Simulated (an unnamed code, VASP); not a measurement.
## ZrS2 in two plane-wave programs

Wanted: the spread between two codes on one cell, functional and k mesh.

Program: the unnamed code. Level of theory: plane waves, with VASP 6.6.1 beside it; band structure at PBE and single point at PBE. Results are calculated unless marked as measured.

## (1) Starting point

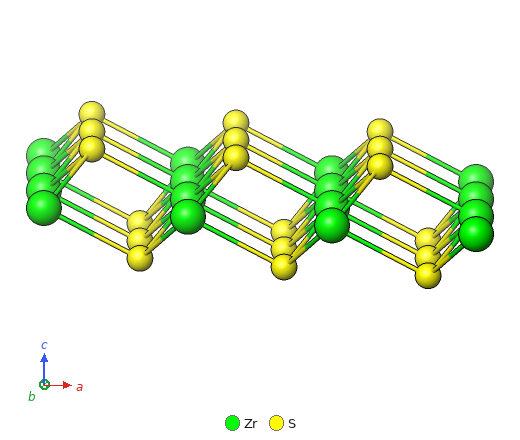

The starting structure, seen nearly edge on (zirconium green, sulfur yellow). 3×3×1 cells are drawn. Some periodic images of atoms are drawn too.

The cell holds 3 atoms: 1 Zr and 2 S. Its edges and angles: a = 4.083 Å, b = 4.083 Å, c = 11.000 Å, α = 90.0°, β = 90.0°, γ = 120.0°. Vacuum lies along c.

As a file:

```cif
data_structure
_symmetry_space_group_name_H-M 'P 1'
_symmetry_Int_Tables_number 1
_cell_length_a 4.0834
_cell_length_b 4.0834
_cell_length_c 11.0000
_cell_angle_alpha 90.000
_cell_angle_beta 90.000
_cell_angle_gamma 120.000
_cell_volume 158.84
loop_
_atom_site_label
_atom_site_type_symbol
_atom_site_fract_x
_atom_site_fract_y
_atom_site_fract_z
_atom_site_occupancy
Zr1 Zr 0.00000 0.00000 0.50000 1
S2 S 0.33333 0.66667 0.61282 1
S3 S 0.66667 0.33333 0.38718 1
```

## (2) VASP: band structure, PBE

The same path points are solved in both programs, so levels can be compared one by one.

Lines of VASP's logs that name or quote its potential files are left out.

INCAR

```
SYSTEM = ZrS2
PREC = Accurate
ENCUT = 370
EDIFF = 1E-08
NELM = 100
ISMEAR = 0
SIGMA = 0.01
LREAL = .FALSE.
ALGO = Normal
GGA = PE
NBANDS = 18
LASPH = .TRUE.
LORBIT = 11
LWAVE = .TRUE.
LCHARG = .FALSE.
KPAR = 8
```

POSCAR

```
ZrS2
1.0
    4.0833875000      0.0000000000      0.0000000000
   -2.0416937500      3.5363173085      0.0000000000
    0.0000000000      0.0000000000     11.0000000000
Zr S
1 2
Direct
    0.0000000000      0.0000000000      0.5000000000
    0.3333333333      0.6666666667      0.6128192747
    0.6666666667      0.3333333333      0.3871807253
```

KPOINTS

```
Automatic mesh
0
Gamma
9 9 1
0 0 0
```

KPOINTS_OPT

```
Line mode
12
Line-mode
Reciprocal
  0.00000000   0.00000000   0.00000000 GAMMA
  0.50000000   0.00000000   0.00000000 M

  0.50000000   0.00000000   0.00000000 M
  0.33333333   0.33333333   0.00000000 K

  0.33333333   0.33333333   0.00000000 K
  0.00000000   0.00000000   0.00000000 GAMMA

  0.00000000   0.00000000   0.00000000 GAMMA
  0.00000000   0.00000000   0.50000000 A

  0.00000000   0.00000000   0.50000000 A
  0.50000000   0.00000000   0.50000000 L

  0.50000000   0.00000000   0.50000000 L
  0.33333333   0.33333333   0.50000000 H

  0.33333333   0.33333333   0.50000000 H
  0.00000000   0.00000000   0.50000000 A

  0.50000000   0.00000000   0.50000000 L
  0.50000000   0.00000000   0.00000000 M

  0.33333333   0.33333333   0.00000000 K
  0.33333333   0.33333333   0.50000000 H
```

Potentials, in the order of the species: Zr_sv_GW and S_GW (PBE family, release 64).

Launch:

```console
mpirun -np 8 vasp_std
```

Numbers of over 12 decimals in the logs are rounded to 6 here.

The log of the run:

```text
[banner, memory and clock lines left out]
running    8 mpi-ranks, on    1 nodes
 distrk:  each k-point on    1 cores,    8 groups
 distr:  one band on    1 cores,    1 groups

 POSCAR found type information on POSCAR ZrS
 POSCAR found :  2 types and       3 ions
|                                                                             |
|           W    W    AA    RRRRR   N    N  II  N    N   GGGG   !!!           |
|           W    W   A  A   R    R  NN   N  II  NN   N  G    G  !!!           |
|           W    W  A    A  R    R  N N  N  II  N N  N  G       !!!           |
|           W WW W  AAAAAA  RRRRR   N  N N  II  N  N N  G  GGG   !            |
|           WW  WW  A    A  R   R   N   NN  II  N   NN  G    G                |
|           W    W  A    A  R    R  N    N  II  N    N   GGGG   !!!           |
|                                                                             |
|     For optimal performance we recommend to set                             |
|       NCORE = 2 up to number-of-cores-per-socket                            |
|     NCORE specifies how many cores store one orbital (NPAR=cpu/NCORE).      |
|     This setting can greatly improve the performance of VASP for DFT.       |
|     The default, NCORE=1 might be grossly inefficient on modern             |
|     multi-core architectures or massively parallel machines. Do your        |
|     Unfortunately you need to use the default for GW and RPA                |
|     calculations (for HF NCORE is supported but not extensively tested      |
|     yet).                                                                   |
|                                                                             |

 LDA part: xc-table for (Slater+PW92), standard interpolation
 POSCAR, INCAR and KPOINTS ok, starting setup
 FFT: planning ... GRIDC
 FFT: planning ... GRID_SOFT
 FFT: planning ... GRID
 WAVECAR not read
 entering main loop
       N       E                     dE             d eps       ncg     rms          rms(c)
DAV:   1     0.166554563181E+03    0.16655E+03   -0.94323E+03   504   0.823E+02
DAV:   2    -0.105103878696E+02   -0.17706E+03   -0.17281E+03   662   0.265E+02
DAV:   3    -0.269787126073E+02   -0.16468E+02   -0.16436E+02   614   0.805E+01
DAV:   4    -0.273690913131E+02   -0.39038E+00   -0.39011E+00   816   0.155E+01
DAV:   5    -0.273702511056E+02   -0.11598E-02   -0.11594E-02   626   0.673E-01    0.809E+00
DAV:   6    -0.226529616766E+02    0.47173E+01   -0.13917E+01   636   0.178E+01    0.296E+00
DAV:   7    -0.225774416499E+02    0.75520E-01   -0.12308E+00   624   0.620E+00    0.174E+00
DAV:   8    -0.225720300843E+02    0.54116E-02   -0.22648E-01   590   0.294E+00    0.572E-01
DAV:   9    -0.225650470062E+02    0.69831E-02   -0.11793E-01   648   0.169E+00    0.253E-01
DAV:  10    -0.225624247891E+02    0.26222E-02   -0.15573E-02   586   0.729E-01    0.732E-02
DAV:  11    -0.225625185018E+02   -0.93713E-04   -0.10392E-03   580   0.223E-01    0.267E-02
DAV:  12    -0.225625656222E+02   -0.47120E-04   -0.23816E-04   608   0.988E-02    0.208E-02
DAV:  13    -0.225626340833E+02   -0.68461E-04   -0.20830E-04   628   0.695E-02    0.143E-02
DAV:  14    -0.225627163091E+02   -0.82226E-04   -0.78219E-05   574   0.448E-02    0.937E-03
DAV:  15    -0.225627445510E+02   -0.28242E-04   -0.34893E-05   580   0.265E-02    0.273E-03
DAV:  16    -0.225627503264E+02   -0.57753E-05   -0.29771E-06   626   0.886E-03    0.509E-04
DAV:  17    -0.225627507259E+02   -0.39957E-06   -0.21089E-07   670   0.251E-03    0.449E-04
DAV:  18    -0.225627507883E+02   -0.62320E-07   -0.36883E-08   608   0.115E-03    0.210E-04
DAV:  19    -0.225627508025E+02   -0.14245E-07   -0.91611E-09   486   0.527E-04    0.383E-05
DAV:  20    -0.225627508051E+02   -0.26089E-08   -0.12343E-09   310   0.267E-04
   1 F= -.22562751E+02 E0= -.22562751E+02  d E =-.236577-166
 Start KPOINTS_OPT (optional k-point list driver)
k-point batch [1-12\108]
       N       E                     dE             ncg
DAV:   1    -0.212346644507E+04   -0.56376E+04      504
DAV:   2    -0.424287483483E+04   -0.21194E+04      638
DAV:   3    -0.443654546738E+04   -0.19367E+03      626
DAV:   4    -0.444301881070E+04   -0.64733E+01      768
DAV:   5    -0.444307091432E+04   -0.52104E-01      614
DAV:   6    -0.444307283420E+04   -0.19199E-02      732
DAV:   7    -0.444307285013E+04   -0.15926E-04      656
DAV:   8    -0.444307285074E+04   -0.61139E-06      732
DAV:   9    -0.444307285075E+04   -0.73551E-08      548
[...]
k-point batch [97-108\108]
       N       E                     dE             ncg
DAV:   1    -0.242883692588E+04   -0.10242E+05      528
DAV:   2    -0.432428826964E+04   -0.18955E+04      674
DAV:   3    -0.446199945600E+04   -0.13771E+03      624
DAV:   4    -0.446719531737E+04   -0.51959E+01      770
DAV:   5    -0.446721208590E+04   -0.16769E-01      596
DAV:   6    -0.446721237039E+04   -0.28449E-03      682
DAV:   7    -0.446721237750E+04   -0.71079E-05      670
DAV:   8    -0.446721237763E+04   -0.12547E-06      642
DAV:   9    -0.446721237763E+04   -0.17044E-08      494
 writing wavefunctions
```

OUTCAR, selected parts (step 2):

```text
ion  position               nearest neighbor table
   1  0.000  0.000  0.500-
   2  0.333  0.667  0.613-
   3  0.667  0.333  0.387-

  LATTYP: Found a hexagonal cell.
 ALAT       =     4.0833875000
 C/A-ratio  =     2.6938418164

 Subroutine GETGRP returns: Found 12 space group operations
 (whereof 12 operations were pure point group operations)

The static configuration has the point symmetry D_3d.

 Found     12 irreducible k-points:

   k-points           NKPTS =     12   k-points in BZ     NKDIM =     12   number of bands    NBANDS=     18

   dimension x,y,z NGX =    28 NGY =   28 NGZ =   70
   dimension x,y,z NGXF=    56 NGYF=   56 NGZF=  140

   ENCUT  =  370.0 eV  27.19 Ry    5.21 a.u.   6.40  6.40 17.25*2*pi/ulx,y,z

   NELECT =      24.0000    total number of electrons

 k-points in reciprocal lattice and weights: Automatic mesh
   0.00000000  0.00000000  0.00000000       0.012
   0.11111111  0.00000000  0.00000000       0.074
   0.22222222 -0.00000000  0.00000000       0.074
   0.33333333 -0.00000000  0.00000000       0.074
   0.44444444 -0.00000000  0.00000000       0.074
   0.11111111  0.11111111  0.00000000       0.074
   0.22222222  0.11111111  0.00000000       0.148
   0.33333333  0.11111111  0.00000000       0.148
   0.44444444  0.11111111  0.00000000       0.074
   0.22222222  0.22222222  0.00000000       0.074
   0.33333333  0.22222222  0.00000000       0.148
   0.33333333  0.33333333  0.00000000       0.025

 average (electrostatic) potential at core
       1-110.1605       2 -95.1101       3 -95.1101

 E-fermi :  -1.4838

 k-point     1 :       0.0000    0.0000    0.0000
  band No.  band energies     occupation
    ...
      8      -4.6481      2.00000
      9      -4.4839      2.00000
     10      -2.0044      2.00000
     11      -1.9669      2.00000
     12      -1.9669      2.00000
     13      -0.2664      0.00000
     14      -0.2664      0.00000
     15       0.9414      0.00000
     16       3.4519      0.00000
     17       3.5115      0.00000
    ...

 k-point     2 :       0.1111    0.0000    0.0000
  band No.  band energies     occupation
    ...
      8      -4.5686      2.00000
      9      -4.4089      2.00000
     10      -2.4864      2.00000
     11      -2.2046      2.00000
     12      -1.8647      2.00000
     13      -0.0948      0.00000
     14       0.0144      0.00000
     15       1.0499      0.00000
     16       2.8699      0.00000
     17       3.3470      0.00000
    ...

 k-point     3 :       0.2222   -0.0000    0.0000
  band No.  band energies     occupation
    ...
      8      -4.3585      2.00000
      9      -4.2965      2.00000
     10      -3.2229      2.00000
     11      -2.6165      2.00000
     12      -1.7007      2.00000
     13       0.0419      0.00000
     14       0.4764      0.00000
     15       1.1123      0.00000
     16       2.3424      0.00000
     17       3.1065      0.00000
    ...

  Total       -5.6210271     -5.6210271     -0.0375200     -0.0000000      0.0000000      0.0000000
  in kB      -56.6972190    -56.6972190     -0.3784502     -0.0000000      0.0000000      0.0000000
  external PRESSURE =     -37.9242961 kB  Pullay stress =       0.0000000 kB

  energy-cutoff  :      370.00
  volume of cell :      158.84
      direct lattice vectors                 reciprocal lattice vectors
     4.083387500  0.000000000  0.000000000     0.244894711  0.141390027  0.000000000
    -2.041693750  3.536317309  0.000000000     0.000000000  0.282780054  0.000000000
     0.000000000  0.000000000 11.000000000     0.000000000  0.000000000  0.090909091

 POSITION                                       TOTAL-FORCE (eV/Angst)
 -----------------------------------------------------------------------------------
      0.00000      0.00000      5.50000         0.000000      0.000000      0.000000
     -0.00000      2.35754      6.74101        -0.000000     -0.000000      0.002056
      2.04169      1.17877      4.25899         0.000000      0.000000     -0.002056
 -----------------------------------------------------------------------------------
    total drift:                               -0.000000     -0.000000      0.000000

  FREE ENERGIE OF THE ION-ELECTRON SYSTEM (eV)
  ---------------------------------------------------
  free  energy   TOTEN  =       -22.5627508051 eV

  energy  without entropy=      -22.5627508051  energy(sigma->0) =      -22.56275081

 total charge
# of ion       s       p       d       f       tot
--------------------------------------------------
    1        2.389   5.758   0.914   0.014   9.076
    2        1.321   2.357   0.019   0.000   3.697
    3        1.321   2.357   0.019   0.000   3.697
--------------------------------------------------
tot          5.032  10.472   0.952   0.014  16.470

[... 3 further parts left out ...]
```

## (3) the unnamed code: band structure, PBE

The unnamed code runs on its default PAW (the set named soft_2) files.

The same cell, functional, mesh and smearing now go to the unnamed code, which takes its cutoff from its data sets.

input.yaml

```yaml
crystal:
  lattice:
    - [4.0833875, 0.0, 0.0]
    - [-2.04169375, 3.5363173085, 0.0]
    - [0.0, 0.0, 11.0]
  atoms:
    - { symbol: Zr, position: [0.0, 0.0, 0.5] }
    - { symbol: S, position: [0.3333333333, 0.6666666667, 0.6128192747] }
    - { symbol: S, position: [0.6666666667, 0.3333333333, 0.3871807253] }
hamiltonian:
  xc: pbe
  pseudopotentials: { kind: paw }
kpoints:
  mp_grid: { grid: [9, 9, 1] }
  band_path:
    path:
      - [0.0, 0.0, 0.0]
      - [0.13636, 0.0, 0.0]
      - [0.31818, 0.0, 0.0]
      - [0.5, 0.0, 0.0]
      - [0.4697, 0.06061, 0.0]
      - [0.40909, 0.18182, 0.0]
      - [0.34848, 0.30303, 0.0]
      - [0.30303, 0.30303, 0.0]
      - [0.18182, 0.18182, 0.0]
      - [0.15152, 0.15152, 0.0]
      - [0.06061, 0.06061, 0.0]
      - [0.0, 0.0, 0.0]
      - [0.0, 0.0, 0.18182]
      - [0.0, 0.0, 0.36364]
      - [0.0, 0.0, 0.5]
      - [0.13636, 0.0, 0.5]
      - [0.31818, 0.0, 0.5]
      - [0.5, 0.0, 0.5]
      - [0.4697, 0.06061, 0.5]
      - [0.40909, 0.18182, 0.5]
      - [0.34848, 0.30303, 0.5]
      - [0.30303, 0.30303, 0.5]
      - [0.18182, 0.18182, 0.5]
      - [0.06061, 0.06061, 0.5]
      - [0.5, 0.0, 0.5]
      - [0.5, 0.0, 0.31818]
      - [0.5, 0.0, 0.13636]
      - [0.5, 0.0, 0.0]
      - [0.33333, 0.33333, 0.13636]
      - [0.33333, 0.33333, 0.31818]
      - [0.33333, 0.33333, 0.5]
    npoints: 1
scf:
  occupations: { method: gaussian, width: 0.01 }
  n_extra_bands: 7
output:
  forces: true
  eigenvalues: true
```

Launch:

```console
dft run input.yaml --threads 2 --pin off --max-ram 4608MiB --backend cpu --events-out ev --progress --plain --runs-dir out
```

The log of the run:

```text
scf.n_extra_bands = 7 over 12 filled bands (N_el = 24.0): the run solves 19 bands
Engine: dft, aarch64-unknown-linux-gnu
Pseudopotentials: kind: paw
Pseudopotential: Zr, paw, valence charge 12, recommended cutoff 420 eV (normal), Zr.paw
Pseudopotential: S, paw, valence charge 6, recommended cutoff 420 eV (normal), S.paw
Functional definition: PBE
  parameter kappa = 0.804
  parameter beta = 0.066725
  exchange = pbe_x(kappa = kappa, mu = beta*pi^2/3)
  correlation = pbe_c(beta = beta)
Crystal: 3 atoms, lattice volume = 158.842 Å³
Basis set: ecut = 420 eV, 3097 PW (Γ), exchange–correlation on 60×60×150 points (8 copies of the dense FFT grid, shifted against one another)
Bands: 19, of which v1, the nominal top of the filled ones, is band 12 counted from 1 (11 counted from 0)
Symmetry: 12 space group operations
Space group: P-3m1 (ITA 164), of the structure as read, at distance tolerance 5.4e-5 Å
k-points: 12 of 81
Non-local potential: Zr, projectors of the file, l = 0: 3, l = 1: 2, l = 2: 2, l = 3: 2
Non-local potential: S, projectors of the file, l = 0: 2, l = 1: 2, l = 2: 2
PAW form: soft (Blöchl's): semilocal exchange-correlation on the pseudo side does not see the compensation charge
PAW one-centre angular grid: Zr, 590 points (default); XC on 64 Gauss nodes
PAW one-centre angular grid: S, 110 points (default); XC on 64 Gauss nodes
Initial density: superposition of atomic densities (neutral atoms: chi_scale 0, normalization atom), corrected by the library's trained network
Initial wavefunctions: pseudopotential atomic-orbital guess
Functional: x = pbe(κ = 0.804, μ = 0.219515), c = pbe(β = 0.066725)
SCF iter   1: F=—  HF=-5992.032625 eV  |F-HF|=—  |Δ(HF+E_count)|=         —  Δρ=1.97e-3  dr2=1.11e-2  ethr=1.77e-3  ⟨swp⟩=7.1  Hψ=1392  notcnv=0
preconditioner: auto → Resta (q_TF=auto, 1.991 Å⁻¹)  ε∞=2.9  [insulator: Δε(μ)=1.365 eV  Ē_g=8.440 eV  σ=0.010 eV  W_gap=1.00  n_scr=24 (ndim 8)  ℏωp=11.8 eV  f_vac=0.482  D(μ)=0.00/eV (n_scr^D=0)  ε∞_Penn≈2.9  vacuum switching on, ρ_ref=5.2e-3 e/Å³]
SCF iter   2: F=—  HF=-5992.032058 eV  |F-HF|=—  |Δ(HF+E_count)|=   5.67e-4  Δρ=8.61e-4  dr2=1.39e-3  ethr=4.63e-5  ⟨swp⟩=3.1  Hψ=511  notcnv=0  defer=22
SCF iter   3: F=—  HF=-5992.032406 eV  |F-HF|=—  |Δ(HF+E_count)|=   3.48e-4  Δρ=4.31e-4  dr2=2.78e-4  ethr=5.78e-6  ⟨swp⟩=2.3  Hψ=341  notcnv=0  defer=22
SCF iter   4: F=—  HF=-5992.032776 eV  |F-HF|=—  |Δ(HF+E_count)|=   3.70e-4  Δρ=1.93e-4  dr2=6.17e-5  ethr=1.16e-6  ⟨swp⟩=2.3  Hψ=328  notcnv=0  defer=22
SCF iter   5: F=—  HF=-5992.032937 eV  |F-HF|=—  |Δ(HF+E_count)|=   1.61e-4  Δρ=4.15e-5  dr2=3.16e-6  ethr=2.57e-7  ⟨swp⟩=3.0  Hψ=400  notcnv=0  defer=22
SCF iter   6: F=—  HF=-5992.032941 eV  |F-HF|=—  |Δ(HF+E_count)|=   4.27e-6  Δρ=7.39e-6  dr2=1.53e-7  ethr=1.32e-8  ⟨swp⟩=2.2  Hψ=306  notcnv=0  defer=22
SCF iter   7: F=-5992.032941 eV  HF=-5992.032941 eV  |F-HF|=2.12e-9  |Δ(HF+E_count)|=   2.35e-8  Δρ=1.43e-6  dr2=3.31e-9  ethr=4.17e-10  ⟨swp⟩=11.5  Hψ=1156  notcnv=0
SCF 1 converged in 7 iterations: F = -5992.032941 eV  dr2 = 3.31e-9
  greatest PAW one-centre occupation: 0.995 electrons in one spin orbital (limit 2), on the Zr atom at site 0 (counted from 0), in its partial waves of l = 0
NSCF: frozen V_eff on 31 k-points
SCF converged after 7 iterations
Free energy (F): -5992.032941 eV
Harris-Foulkes:  -5992.032941 eV  (|F-HF|=2.12e-9)
Internal energy: -5992.032941 eV  (E = F + TS)
E sigma→0 (E₀):  -5992.032941 eV
Fermi energy:    0.079712 eV
--- Per-component energies (eV) ---
  E_band       = -345.853702
  E_kinetic    = 539.000732
  E_local      = -4011.686809  (includes V_loc(G=0)·N_el)
  E_nonlocal   = 134.159047
  E_hartree    = 1722.194708
  E_xc         = -353.880653
  E_vxc        = -362.901955  (∫ρ·V_xc dr)
  E_paw        = -4153.459914  (= ΣΔE_a)
  E_vpaw       = -88.813016  (= ΣTr[D̂ρ^β])
  E_aug_tail   = 0.000027  (compensation charges beyond the density's cutoff)
  E_ewald      = 131.639920
  E_smearing   = -0.000000  (= −TS)
  E_closure    = 0.000000  (closes the sum)
  Σ components = -5992.032941   (vs F -5992.032941, Δ=0.00e0)
--- Forces (eV/Å), atoms counted from 1 ---
  atom   1  Zr     0.00000000    -0.00000000     0.00000000
  atom   2  S     -0.00000000    -0.00000000    -0.00114618
  atom   3  S     -0.00000000     0.00000000     0.00114618
  max |Σ_I F_I| component: 1.85e-17 eV/Å
--- Band table (eV; the first three rows and the last of 12) ---
  k-point 0: bands = [... 8 lower, -3.4319, -0.9515, -0.9147, -0.9147, 0.7844, 0.7844, 1.9913, 4.5019, ... 3 higher]
  k-point 1: bands = [... 8 lower, -3.3568, -1.4345, -1.1526, -0.8119, 0.9562, 1.0654, 2.1006, 3.9204, ... 3 higher]
  k-point 2: bands = [... 8 lower, -3.2446, -2.1711, -1.5645, -0.6481, 1.0927, 1.5272, 2.1635, 3.3928, ... 3 higher]
  k-point 11: bands = [... 8 lower, -3.4492, -1.8059, -1.8059, -1.7192, 0.9805, 2.0255, 2.0255, 3.8123, ... 3 higher]
```

The job ended after 4.2 s (2 threads of Arm Neoverse N1, shared host; peak memory 0.38 GiB).

(Part 1 of 2 ends here.)

[Lines on the potential files, build, host, timing and source positions are cut from VASP's logs without a mark.]

[Logs are printed without paths, hosts, clocks, repeated set-up lines and the standing remarks that a program may print on its own settings, such as how far it seeks lower states.]

[Hosts, paths, dates, database ids (printed as entryN), source tags and the programs' standing remarks are cut or masked in the printed files.]
